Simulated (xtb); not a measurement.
# GFN2-xTB (GBSA acetone, surface grid normal) run of CH5N3Si (SMILES N#C[SiH](N)N)

Aim: a geometry optimisation of CH5N3Si. 

The calculation is run with xtb 6.7.1 later snapshot.

### Step 1. The structure to begin with

CH5N3Si has 10 atoms, charge 0, and is taken as a singlet. As SMILES, `N#C[SiH](N)N`. The shape was relaxed beforehand at GFN2-xTB. This is one conformer, not always the lowest. The run starts from this shape.

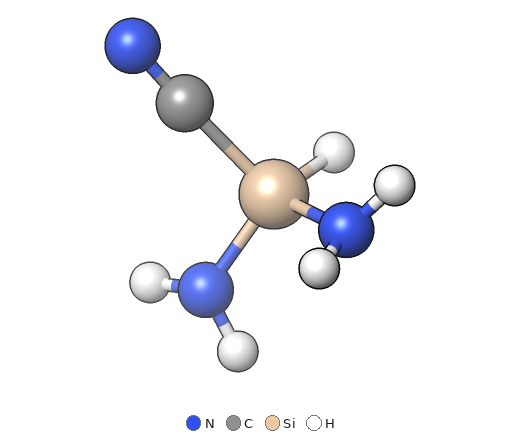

The structure, seen from a chosen angle (nitrogen blue, carbon grey, silicon light orange, hydrogen white).

### Step 2. A geometry optimisation at GFN2-xTB (GBSA acetone, surface grid normal)

.CHRG reads:

```
0
```

.UHF reads:

```
0
```

xtb.inp reads:

```
$gbsa
   gbsagrid=normal
$end
```

input.xyz reads:

```xyz
10

N      1.67918800    -1.60750600     1.87727500
C      0.92674000    -0.98608900     1.27723600
Si    -0.29747900     0.08376500     0.33757300
N     -0.69458900    -0.89711900    -1.01654400
N      0.33566300     1.53349300    -0.33216700
H     -1.32893600     0.48374000     1.29870600
H     -1.26577700    -0.49990000    -1.74413300
H     -0.93551200    -1.86347600    -0.87081100
H      0.60769700     2.28187700     0.28249400
H      0.97301500     1.47121500    -1.10964800
```

On the command line:

```
$ xtb input.xyz --opt --input xtb.inp --gfn 2 --gbsa acetone | tee xtb.out
```

Log:

```text
* xtb version 6.7.1
[...]
      * Solvation model:               GBSA
        Solvent                        acetone
[...]
        Solvent mass                       5.8080E+01 g/mol
[...]
          :  # basis functions                  31          :
[...]
          :  # electrons                        28          :
[...]
          :  Hamiltonian                  GFN2-xTB          :
[...]
          :  net charge                          0          :
          :  unpaired electrons                  0          :
[...]
   *** convergence criteria satisfied after 13 iterations ***
[...]
   *** GEOMETRY OPTIMIZATION CONVERGED AFTER 5 ITERATIONS ***
[...]
   *** convergence criteria satisfied after 3 iterations ***
[...]
         ::                     SUMMARY                     ::
         :::::::::::::::::::::::::::::::::::::::::::::::::::::
         :: total energy             -15.174840970254 Eh    ::
         :: w/o Gsasa/hb/shift       -15.163009572780 Eh    ::
         :: gradient norm              0.000282103046 Eh/a0 ::
         :: HOMO-LUMO gap              4.240182840370 eV    ::
         ::.................................................::
         :: SCC energy               -15.409127648419 Eh    ::
         :: -> isotropic ES            0.047679611008 Eh    ::
         :: -> anisotropic ES          0.006475258841 Eh    ::
         :: -> anisotropic XC          0.019665303137 Eh    ::
         :: -> dispersion             -0.005657063303 Eh    ::
         :: -> Gsolv                  -0.014310538234 Eh    ::
         ::    -> Gelec               -0.002479140760 Eh    ::
         ::    -> Gsasa               -0.010822685246 Eh    ::
         ::    -> Ghb                 -0.005024263233 Eh    ::
         ::    -> Gshift               0.004015551005 Eh    ::
[...]
        14        2.0000           -0.3916016             -10.6560 (HOMO)
        15                         -0.2357777              -6.4158 (LUMO)
[...]
     #   Z          covCN         q      C6AA      α(0)
     1   7          0.911    -0.258    26.694     7.472
     2   6          1.788    -0.002    31.270     9.038
     3  14          3.438     0.489   104.108    19.927
     4   7          2.541    -0.424    31.070     8.278
     5   7          2.541    -0.432    31.306     8.310
     6   1          0.917    -0.094     5.356     3.620
     7   1          0.861     0.183     1.197     1.714
     8   1          0.861     0.176     1.239     1.744
     9   1          0.861     0.175     1.242     1.746
    10   1          0.861     0.187     1.177     1.700
[...]
     #   Z sym  total        # sym  WBO       # sym  WBO       # sym  WBO
 ---------------------------------------------------------------------------
     1   7      3.011 --     2      2.933
     2   6      3.843 --     1      2.933     3      0.799
     3  14      4.073 --     4      1.174     5      1.160     6      0.865
                             2      0.799
     4   7      3.212 --     3      1.174     8      0.960     7      0.956
     5   7      3.203 --     3      1.160     9      0.961    10      0.952
     6   1      0.991 --     3      0.865
     7   1      0.967 --     4      0.956
     8   1      0.969 --     4      0.960
     9   1      0.969 --     5      0.961
    10   1      0.965 --     5      0.952
 ---------------------------------------------------------------------------
[...]
molecular dipole:
                 x           y           z       tot (Debye)
 q only:       -0.794       0.731      -0.954
   full:       -1.018       0.885      -1.064       4.367
molecular quadrupole (traceless):
[...]
          | TOTAL ENERGY              -15.174840970254 Eh   |
          | GRADIENT NORM               0.000282103046 Eh/α |
          | HOMO-LUMO GAP               4.240182840370 eV   |
           -------------------------------------------------
[...]
```

Standard error:

```text
normal termination of xtb
```

It also wrote xtbopt.xyz:

```text
10
 energy: -15.174840970254 gnorm: 0.000282103046 xtb: 6.7.1
N            1.68259231555436       -1.59970196252101        1.88106392035061
C            0.92553775221541       -0.98420635188826        1.27862419658225
Si          -0.29968704893330        0.08377247631044        0.32805765674088
N           -0.70086385295737       -0.90056680856710       -1.02008438633447
N            0.34509237319855        1.53100882494094       -0.33008977382686
H           -1.32150893551136        0.47782476897789        1.30457602077105
H           -1.27189418395100       -0.50240415225854       -1.74817383849257
H           -0.94388815175193       -1.86661524186302       -0.87302677752792
H            0.59881887997428        2.28603222259684        0.28464350162349
H            0.98581085216238        1.47485622427180       -1.10560951988647
```

It took 0.05 s on 1 thread of Arm Neoverse V1, shared host.

Steps, from the record of the run:

| step | energy from the first frame kept (eV) |
| --- | --- |
| 0 | 0.0000 |
| 1 | -0.0009 |
| 2 | -0.0012 |
| 3 | -0.0014 |
| 4 | -0.0014 |

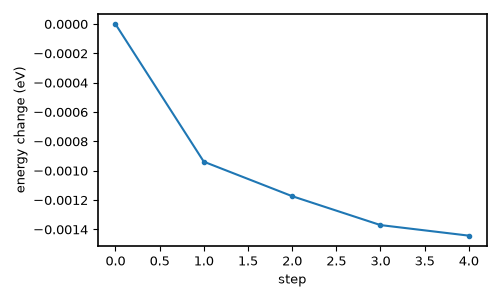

Energy along the run.

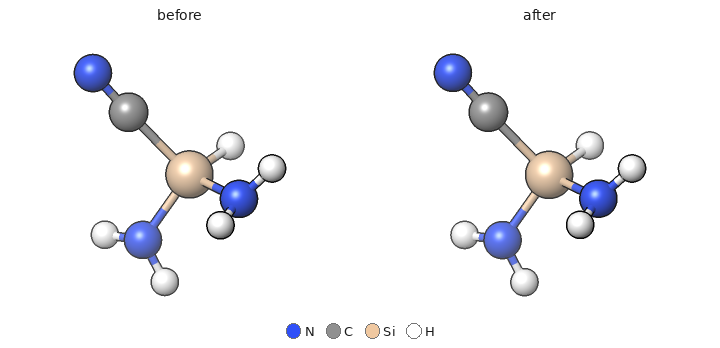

Before and after, at one scale.

After the run. Bond lengths: N1–C2 1.147 Å, C2–Si3 1.883 Å, Si3–N4 1.717 Å, Si3–N5 1.716 Å, Si3–H6 1.467 Å, N4–H7 1.007 Å, N4–H8 1.007 Å, N5–H9 1.006 Å, N5–H10 1.008 Å. Some angles: N1–C2–Si3 177.8°, C2–Si3–N4 102.9°, C2–Si3–N5 115.3°, N4–Si3–N5 105.7°, C2–Si3–H6 105.6°, N4–Si3–H6 120.9°, N5–Si3–H6 106.9°, Si3–N4–H7 118.3°, Si3–N4–H8 119.5°, Si3–N5–H9 119.6°.

### Step 3. Results

At GFN2-xTB (GBSA acetone, surface grid normal):

| quantity | value |
| --- | --- |
| total energy at the end | -15.17484 Eh |
| dipole moment | 4.37 D |
| HOMO energy | -10.66 eV |
| LUMO energy | -6.42 eV |
| HOMO–LUMO gap | 4.24 eV |
| dispersion energy | -14.85 kJ/mol |
| solvent term in the energy | -37.6 kJ/mol |
| mean polarisability (D4 model) | 63.5 bohr³ |

In words: At the final geometry: Bond lengths: N1–C2 1.147 Å, C2–Si3 1.883 Å, Si3–N4 1.717 Å, Si3–N5 1.716 Å, Si3–H6 1.467 Å, N4–H7 1.007 Å, N4–H8 1.007 Å, N5–H9 1.006 Å, N5–H10 1.008 Å. Some angles: N1–C2–Si3 177.8°, C2–Si3–N4 102.9°, C2–Si3–N5 115.3°, N4–Si3–N5 105.7°, C2–Si3–H6 105.6°, N4–Si3–H6 120.9°, N5–Si3–H6 106.9°, Si3–N4–H7 118.3°, Si3–N4–H8 119.5°, Si3–N5–H9 119.6°. The optimisation took 5 steps and changed the energy by -0.001 eV. Mulliken charges run from -0.43 on N5 to +0.49 on Si3.
